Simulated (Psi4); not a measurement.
# C3H3N (Z-propargylimine) at CCSD(T)/6-31G(d) (density fitting with def2-universal-jkfit, spherical functions, sweep point 3)

What is the vertical ionisation energy of C3H3N (Z-propargylimine) at CCSD(T)/6-31G* (density fitting with def2-universal-jkfit, spherical functions, sweep point 3)? 

The results are computed with Psi4 1.11.

2 further runs of the same task are left out: 2 set aside as unsound or not needed.

## Step 1: The structure to begin with

C3H3N has 7 atoms, charge 0, and is taken as a singlet. As SMILES, `[H]/N=C\C#C`. Geometry: relaxed at PBE0-D4/def2-TZVP.

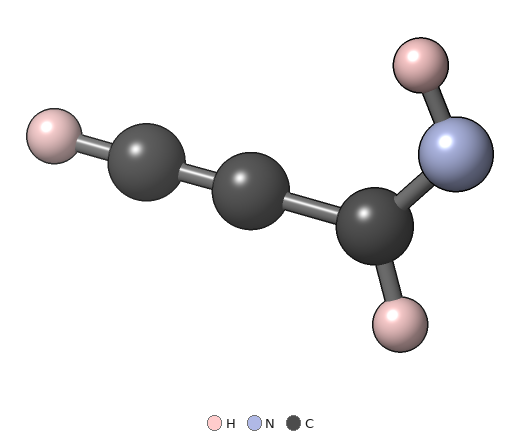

The structure, seen from a chosen angle (hydrogen pink, nitrogen light blue, carbon dark grey).

## Step 2: A single-point energy at CCSD(T)/6-31G(d) (density fitting with def2-universal-jkfit, spherical functions, sweep point 3)

Contents of calc.dat:

```
memory 1.6 GB

molecule m {
  H      0.042980    -1.921630     0.276790
  N      0.571870    -1.414880     0.988450
  C      0.520410    -0.165300     0.774280
  C     -0.170650     0.476280    -0.301020
  C     -0.748370     1.024920    -1.201350
  H      1.046470     0.497080     1.464630
  H     -1.262700     1.503530    -2.001770
  symmetry c1
}

set {
  puream true
  scf_type df
  num_frozen_docc 4
  df_basis_scf def2-universal-jkfit
}

E, wfn = energy("ccsd(t)/6-31G*", return_wfn=True)
```

Launch:

```console
psi4 -n 1 calc.dat calc.out
```

calc.out:

```text
[...]
  Running in c1 symmetry.
[...]
  Nuclear repulsion =   90.646063276904499
[...]
  Multiplicity = 1
[...]
  Nalpha       = 14
  Nbeta        = 14
[...]
    Number of basis functions: 62
[...]
   @DF-RHF iter   1:  -169.62637006938380   -9.85249e-01   5.84068e-03 DIIS/ADIIS
[...]
   @DF-RHF iter  14:  -169.70157539026945   -9.09495e-13   3.26964e-09 DIIS
[...]
    Orbital Energies [Eh]
    ---------------------
    Doubly Occupied:
       1A    -15.575529     2A    -11.308617     3A    -11.257595
       4A    -11.251819     5A     -1.230050     6A     -1.048986
       7A     -0.888490     8A     -0.755728     9A     -0.701512
      10A     -0.626940    11A     -0.500957    12A     -0.451165
      13A     -0.412666    14A     -0.387112
[...]
  @DF-RHF Final Energy:  -169.70157539026945
   => Energetics <=
    Nuclear Repulsion Energy =             90.6460632769044992
    One-Electron Energy =                -407.9009460928169801
    Two-Electron Energy =                 147.5533074256430268
    Total Energy =                       -169.7015753902694541
[...]
 Multipole Moments:
 ------------------------------------------------------------------------------------
     Multipole            Electronic (a.u.)      Nuclear  (a.u.)        Total (a.u.)
 ------------------------------------------------------------------------------------
 L = 1.  Multiply by 2.5417464519 to convert [e a0] to [Debye]
 Dipole X            :         -0.1029111           -0.3256763           -0.4285874
 Dipole Y            :          0.3028998            0.2743082            0.5772080
 Dipole Z            :         -0.1833964           -0.5034779           -0.6868742
 Magnitude           :                                                    0.9943100
[...]
      * MP2 total energy                      = -170.226793397974774
[...]
      * CCSD total energy                     = -170.252895369020194
[...]
      * CCSD(T) total energy                  = -170.275531710031345
[...]
```

It took 17 s on 1 thread of Intel Xeon at 2.70GHz, shared host; peak memory 0.3 GiB.

## Step 3: The doublet cation, same level

Contents of c3h3n.in:

```
memory 1600 MB

molecule system {
  1 2
  H      0.042980    -1.921630     0.276790
  N      0.571870    -1.414880     0.988450
  C      0.520410    -0.165300     0.774280
  C     -0.170650     0.476280    -0.301020
  C     -0.748370     1.024920    -1.201350
  H      1.046470     0.497080     1.464630
  H     -1.262700     1.503530    -2.001770
  symmetry c1
}

set {
  basis           6-31G*
  reference       uhf
  puream          true
  scf_type        df
  num_frozen_docc 4
  df_basis_scf    def2-universal-jkfit
  maxiter         100
}

E, wfn = energy('ccsd(t)', return_wfn=True)
print_variables()
```

Launch:

```console
psi4 c3h3n.in c3h3n.out -n 1
```

c3h3n.out:

```text
[...]
  Running in c1 symmetry.
[...]
  Nuclear repulsion =   90.646063276904499
[...]
  Multiplicity = 2
[...]
  Nalpha       = 14
  Nbeta        = 13
[...]
    Number of basis functions: 62
[...]
   @DF-UHF iter   1:  -169.26149074320048   -6.20370e-01   5.01175e-03 DIIS/ADIIS
[...]
   @DF-UHF iter  25:  -169.36620231648348   -2.47269e-12   7.28406e-09 DIIS
[...]
   @S^2 Observed:                1.056187289E+00
[...]
    Orbital Energies [Eh]
    ---------------------
    Alpha Occupied:
       1A    -15.974767     2A    -11.599061     3A    -11.481311
       4A    -11.477712     5A     -1.601772     6A     -1.289751
       7A     -1.161106     8A     -1.058584     9A     -0.979469
      10A     -0.922440    11A     -0.863259    12A     -0.842776
      13A     -0.643725    14A     -0.635907
    Alpha Virtual:
      15A     -0.149078    16A     -0.029657    17A      0.014138
      18A      0.077835    19A      0.083819    20A      0.101566
      21A      0.236589    22A      0.264137    23A      0.396950
      24A      0.433298    25A      0.501464    26A      0.508542
[...]
  @DF-UHF Final Energy:  -169.36620231648348
   => Energetics <=
    Nuclear Repulsion Energy =             90.6460632769044992
    One-Electron Energy =                -400.2177915130760084
    Two-Electron Energy =                 140.2055259196880286
    Total Energy =                       -169.3662023164834807
  UHF NO Occupations:
  HONO-2 :   12  A 1.9784837
  HONO-1 :   13  A 1.8860884
[...]
 Multipole Moments:
 ------------------------------------------------------------------------------------
     Multipole            Electronic (a.u.)      Nuclear  (a.u.)        Total (a.u.)
 ------------------------------------------------------------------------------------
 L = 1.  Multiply by 2.5417464519 to convert [e a0] to [Debye]
 Dipole X            :          0.3993127           -0.3256763            0.0736364
 Dipole Y            :         -0.8091396            0.2743082           -0.5348314
 Dipole Z            :          0.6701592           -0.5034779            0.1666813
 Magnitude           :                                                    0.5650218
[...]
      * MP2 total energy                      = -169.831044536632220
[...]
      * CCSD total energy                     = -169.879218983516040
[...]
      * CCSD(T) total energy                     = -169.901543191500281
[...]
```

Wall time 48 s (1 thread of Intel Xeon at 2.70GHz, shared host); peak memory 0.32 GiB.

## Step 4: What came out

Level: CCSD(T)/6-31G* (density fitting with def2-universal-jkfit, spherical functions, sweep point 3), 4 core orbitals frozen.

| quantity | value |
| --- | --- |
| singlet C3H3N: total energy | -170.27553 Eh |
| singlet C3H3N: HOMO energy (Hartree–Fock orbitals) | -10.53 eV |
| singlet C3H3N: LUMO energy (Hartree–Fock orbitals) | 2.88 eV |
| singlet C3H3N: HOMO–LUMO gap (Hartree–Fock orbitals) | 13.42 eV |
| singlet C3H3N: correlation energy (4 core orbitals frozen) | -573.9 mEh |
| singlet C3H3N: (T) correction | -22.64 mEh |
| singlet C3H3N: T1 diagnostic | 0.013 |
| doublet cation: total energy | -169.90154 Eh |
| doublet cation: HOMO energy (Hartree–Fock orbitals) (highest over α and β) | -17.13 eV |
| doublet cation: LUMO energy (Hartree–Fock orbitals) (lowest over α and β) | -6.64 eV |
| doublet cation: correlation energy (4 core orbitals frozen) | -535.3 mEh |
| doublet cation: (T) correction | -22.32 mEh |
| doublet cation: ⟨S²⟩ of the reference determinant | 1.056 |
| doublet cation: T1 diagnostic | 0.065 |
| vertical ionisation energy (to the doublet cation) | 10.177 eV |

Removing an electron at fixed nuclei costs 10.18 eV (235 kcal/mol). The triples (singlet C3H3N) make up 3.9 % of the correlation energy. ⟨S²⟩ (doublet cation) is 1.06 where a pure doublet has 0.75: the reference is spin-contaminated. The T1 diagnostic (doublet cation) of 0.065 is above the customary mark for such species, so a single reference may not serve. The triples (doublet cation) make up 4.2 % of the correlation energy.
